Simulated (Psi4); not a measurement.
# BLYP/6-31G(d) (spherical functions) run of CH3F3Si (SMILES C[Si](F)(F)F)

What is the energy change on altering one bond length of CH3F3Si at BLYP/6-31G* (spherical functions)? 

The calculation is run with Psi4 1.11.

2 further runs of the same task are left out: 2 set aside as unsound or not needed.

### Step 1. The structure to begin with

The species is CH3F3Si (8 atoms), meant as a singlet with charge 0. As SMILES, `C[Si](F)(F)F`. The shape is that of a PBE0-D4/def2-TZVP optimisation.

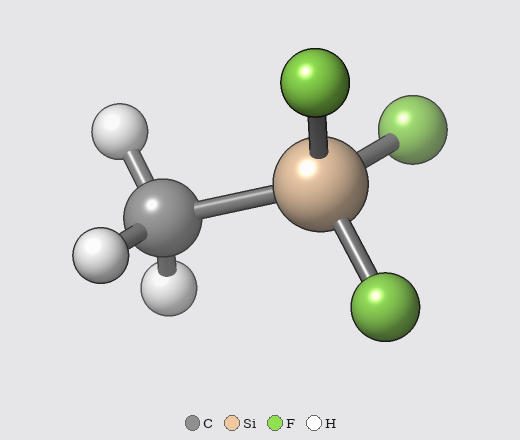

The structure, seen from a chosen angle (carbon grey, silicon light orange, fluorine green, hydrogen white).

### Step 2. A single-point energy at BLYP/6-31G(d) (spherical functions)

File run.py:

```python
import psi4

psi4.set_memory(1600000000)
psi4.set_num_threads(1)
psi4.set_output_file('psi4.out', False)

m = psi4.geometry("""
0 1
C
Si 1 1.827746
F 2 1.578835 1 111.75967
F 2 1.578877 3 107.09199 1 -122.69471
F 2 1.578799 3 107.09501 4 -114.60457
H 1 1.091836 2 110.50576 5 179.89983
H 1 1.091818 6 108.41558 2 -121.23316
H 1 1.091775 7 108.42554 6 117.51919
units angstrom
symmetry c1
""")

psi4.set_options({
    'basis': '6-31G*',
    'reference': 'rks',
    'puream': True,
    'e_convergence': 1e-09,
    'd_convergence': 1e-08,
    'scf_type': 'pk',
    'dft_radial_points': 99,
    'dft_spherical_points': 590,
})

e_tot, wfn = psi4.energy("BLYP", return_wfn=True)
psi4.oeprop(wfn, "MAYER_INDICES", "MULLIKEN_CHARGES", "QUADRUPOLE")
print(f'BLYP energy: {e_tot:.10f} Eh')
```

On the command line:

```console
python run.py
```

psi4.out:

```text
[...]
  Running in c1 symmetry.
[...]
  Nuclear repulsion =  263.834405168248566
[...]
  Multiplicity = 1
[...]
  Nalpha       = 25
  Nbeta        = 25
[...]
    Number of basis functions: 80
[...]
   @RKS iter   1:  -628.68948548587639   -1.72510e-01   1.15632e-02 ADIIS/DIIS
[...]
   @RKS iter  11:  -629.05038525261284   -2.95586e-12   1.10915e-09 DIIS
[...]
    Orbital Energies [Eh]
    ---------------------
    Doubly Occupied:
       1A    -65.570216     2A    -24.298629     3A    -24.298591
       4A    -24.298575     5A     -9.920806     6A     -5.138726
       7A     -3.559297     8A     -3.559297     9A     -3.555349
      10A     -1.100969    11A     -1.073252    12A     -1.073228
      13A     -0.651601    14A     -0.496803    15A     -0.433031
      16A     -0.433021    17A     -0.407933    18A     -0.381256
      19A     -0.381238    20A     -0.377090    21A     -0.377082
      22A     -0.347185    23A     -0.347171    24A     -0.337162
      25A     -0.308660
[...]
  @RKS Final Energy:  -629.05038525261284
   => Energetics <=
    Nuclear Repulsion Energy =            263.8344051682485656
    One-Electron Energy =               -1398.0398012864634438
    Two-Electron Energy =                 564.1895316891931316
    DFT Exchange-Correlation Energy =     -59.0345208235911940
    Empirical Dispersion Energy =           0.0000000000000000
    VV10 Nonlocal Energy =                  0.0000000000000000
    Total Energy =                       -629.0503852526128412
[...]
 Multipole Moments:
 ------------------------------------------------------------------------------------
     Multipole            Electronic (a.u.)      Nuclear  (a.u.)        Total (a.u.)
 ------------------------------------------------------------------------------------
 L = 1.  Multiply by 2.5417464519 to convert [e a0] to [Debye]
 Dipole X            :          0.0000484           -0.0002503           -0.0002019
 Dipole Y            :          0.0001995           -0.0002747           -0.0000752
 Dipole Z            :          7.0069465           -7.8720238           -0.8650773
 Magnitude           :                                                    0.8650773
 L = 2.  Multiply by 1.3450342976 to convert [e a0^2] to [Debye ang]
 Quadrupole XX       :       -135.1387153          109.2699060          -25.8688093
 Quadrupole XY       :         -0.0007416            0.0005980           -0.0001435
[...]
  Mulliken Charges: (a.u.)
   Center  Symbol    Alpha    Beta     Spin     Total
       1     C     3.32426  3.32426  0.00000 -0.64853
       2    SI     6.44192  6.44192  0.00000  1.11617
       3     F     4.66800  4.66800  0.00000 -0.33601
       4     F     4.66801  4.66801  0.00000 -0.33603
       5     F     4.66800  4.66800  0.00000 -0.33600
       6     H     0.40993  0.40993  0.00000  0.18013
       7     H     0.40994  0.40994  0.00000  0.18012
       8     H     0.40993  0.40993  0.00000  0.18014
   Total alpha = 25.00000, Total beta = 25.00000, Total charge = -0.00000
[...]
```

The script printed:

```text
BLYP energy: -629.0503852526 Eh
```

Wall time 10 s (1 thread of Intel Xeon Platinum 8488C (Sapphire Rapids), shared host); peak memory 1.1 GiB.

### Step 3. The distorted shape: energy and gradient at BLYP/6-31G(d) (spherical functions)

File ch3f3si.json:

```json
{
  "schema_name": "qcschema_input",
  "schema_version": 1,
  "molecule": {
    "schema_name": "qcschema_molecule",
    "schema_version": 2,
    "symbols": ["C", "Si", "F", "F", "F", "H", "H", "H"],
    "geometry": [-3.44266148, 0.69590865, 0.02933044, -0.59276551, 1.30855786, -1.82335705, 3.72918553, -1.03405814, 0.33863892, -0.84485498, 0.27960199, -4.61259281, -0.00468274, 4.22723986, -2.01497528, -3.81474855, -1.33082262, 0.13421024, -3.22534298, 1.41891787, 1.94948115, -5.07632971, 1.61507144, -0.83257365],
    "molecular_charge": 0,
    "molecular_multiplicity": 1,
    "fix_symmetry": "c1"
  },
  "driver": "gradient",
  "model": {
    "method": "blyp",
    "basis": "6-31G*"
  },
  "keywords": {
    "puream": true,
    "e_convergence": 1e-09,
    "d_convergence": 1e-08,
    "scf_type": "pk",
    "dft_radial_points": 99,
    "dft_spherical_points": 590,
    "scf_properties": ["MULLIKEN_CHARGES", "WIBERG_LOWDIN_INDICES", "QUADRUPOLE"]
  }
}
```

On the command line:

```console
psi4 --qcschema ch3f3si.json -n 1 --memory 1600MB
```

stdout:

```text
[...]
  Running in c1 symmetry.
[...]
  Nuclear repulsion =  231.088403593242106
[...]
  Multiplicity = 1
[...]
  Nalpha       = 25
  Nbeta        = 25
[...]
    Number of basis functions: 80
[...]
   @RKS iter   1:  -628.39536769047470   -2.39186e-01   1.28284e-02 DIIS/ADIIS
[...]
   @RKS iter  16:  -628.87352944728480   -2.95586e-12   7.38369e-09 DIIS
[...]
  @RKS Final Energy:  -628.87352944728480
   => Energetics <=
    Nuclear Repulsion Energy =            231.0884035932421057
    One-Electron Energy =               -1332.2640976572420186
    Two-Electron Energy =                 531.1596534135451293
    DFT Exchange-Correlation Energy =     -58.8574887968300757
    Empirical Dispersion Energy =           0.0000000000000000
    VV10 Nonlocal Energy =                  0.0000000000000000
    Total Energy =                       -628.8735294472847954
[...]
 Multipole Moments:
 ------------------------------------------------------------------------------------
     Multipole            Electronic (a.u.)      Nuclear  (a.u.)        Total (a.u.)
 ------------------------------------------------------------------------------------
 L = 1.  Multiply by 2.5417464519 to convert [e a0] to [Debye]
 Dipole X            :          5.2816430           -7.4548303           -2.1731873
 Dipole Y            :          1.4030519           -0.8760752            0.5269767
 Dipole Z            :         -3.8403258            3.7427778           -0.0975480
 Magnitude           :                                                    2.2382947
 L = 2.  Multiply by 1.3450342976 to convert [e a0^2] to [Debye ang]
 Quadrupole XX       :       -281.9647010          254.8590558          -27.1056452
 Quadrupole XY       :         56.0793406          -53.0045445            3.0747960
[...]
  -Total Gradient:
     Atom            X                  Y                   Z
    ------   -----------------  -----------------  -----------------
       1        0.003637941798     0.008090843089    -0.013458636447
       2       -0.039104422973     0.024374721291    -0.024279499377
       3        0.045832261806    -0.024627460010     0.022599588144
       4       -0.003635897952     0.011834787260     0.017796098314
       5       -0.010204731176    -0.019030289450    -0.002479095131
       6        0.000693694014     0.005996312301    -0.000655501478
       7       -0.000938081799    -0.001720682681    -0.005761897992
       8        0.003674969355    -0.004921987335     0.006258935870
[...]
```

The result, in JSON:

```text
{
 "driver": "gradient",
 "model": {
  "method": "blyp",
  "basis": "6-31G*"
 },
 "success": true,
 "return_result": [0.003637941798013841, 0.008090843089454142, -0.01345863644671682, -0.0391044229727949, 0.024374721291256438, -0.024279499376817087, 0.0458322618056083, -0.024627460010334796, 0.022599588143662246, -0.0036358979523272335, 0.011834787260260132, 0.017796098314110054, -0.010204731175635633, -0.019030289449600002, -0.002479095130865236, 0.0006936940136695185, 0.005996312300860479, -0.0006555014782164761, -0.0009380817986591669, -0.0017206826810526321, -0.005761897992275222, 0.00367496935536174, -0.004921987334895031, 0.006258935870091756],
 "properties": {
  "calcinfo_nbasis": 80,
  "calcinfo_nmo": 80,
  "calcinfo_nalpha": 25,
  "calcinfo_nbeta": 25,
  "calcinfo_natom": 8,
  "nuclear_repulsion_energy": 231.0884035932421,
  "return_energy": -628.8735294472848,
  "return_gradient": [0.003637941798013841, 0.008090843089454142, -0.01345863644671682, -0.0391044229727949, 0.024374721291256438, -0.024279499376817087, 0.0458322618056083, -0.024627460010334796, 0.022599588143662246, -0.0036358979523272335, 0.011834787260260132, 0.017796098314110054, -0.010204731175635633, -0.019030289449600002, -0.002479095130865236, 0.0006936940136695185, 0.005996312300860479, -0.0006555014782164761, -0.0009380817986591669, -0.0017206826810526321, -0.005761897992275222, 0.00367496935536174, -0.004921987334895031, 0.006258935870091756],
  "scf_one_electron_energy": -1332.264097657242,
  "scf_two_electron_energy": 531.1596534135451,
  "scf_xc_energy": -58.857488796830076,
  "scf_dipole_moment": [-2.17318729259902, 0.5269767028613426, -0.09754800354149218],
  "scf_total_energy": -628.8735294472848,
  "scf_total_gradient": [0.003637941798013841, 0.008090843089454142, -0.01345863644671682, -0.0391044229727949, 0.024374721291256438, -0.024279499376817087, 0.0458322618056083, -0.024627460010334796, 0.022599588143662246, -0.0036358979523272335, 0.011834787260260132, 0.017796098314110054, -0.010204731175635633, -0.019030289449600002, -0.002479095130865236, 0.0006936940136695185, 0.005996312300860479, -0.0006555014782164761, -0.0009380817986591669, -0.0017206826810526321, -0.005761897992275222, 0.00367496935536174, -0.004921987334895031, 0.006258935870091756],
  "scf_iterations": 16
 }
}
```

It took 16 s on 1 thread of Intel Xeon Platinum 8488C (Sapphire Rapids), shared host; peak memory 1.1 GiB.

### Step 4. Outcome

Level: BLYP/6-31G* (spherical functions).

| quantity | value |
| --- | --- |
| first shape: total energy | -629.05039 Eh |
| first shape: dipole moment | 2.20 D |
| first shape: HOMO energy | -8.40 eV |
| first shape: LUMO energy | 0.78 eV |
| first shape: HOMO–LUMO gap | 9.18 eV |
| distorted shape: total energy | -628.87353 Eh |
| distorted shape: dipole moment | 5.69 D |
| distorted shape: HOMO energy | -5.29 eV |
| distorted shape: LUMO energy | -4.04 eV |
| distorted shape: HOMO–LUMO gap | 1.25 eV |
| distorted shape: largest force on an atom | 2.917 eV/Å |
| energy change with the Si2–F3 bond stretched from 1.579 to 2.842 Å | 4.812 eV |

One bond (distorted shape) is far stretched, which a spin-restricted single reference describes badly; a broken-symmetry solution may lie lower. With the Si2–F3 bond stretched from 1.579 to 2.842 Å the energy rises by 4.81 eV (111 kcal/mol). The first shape isn't relaxed at this level, so the change isn't measured from a minimum. A restricted reference can't describe the breaking bond well at this length. Mulliken charges (first shape) run from -0.65 on C1 to +1.12 on Si2; they depend strongly on the basis.
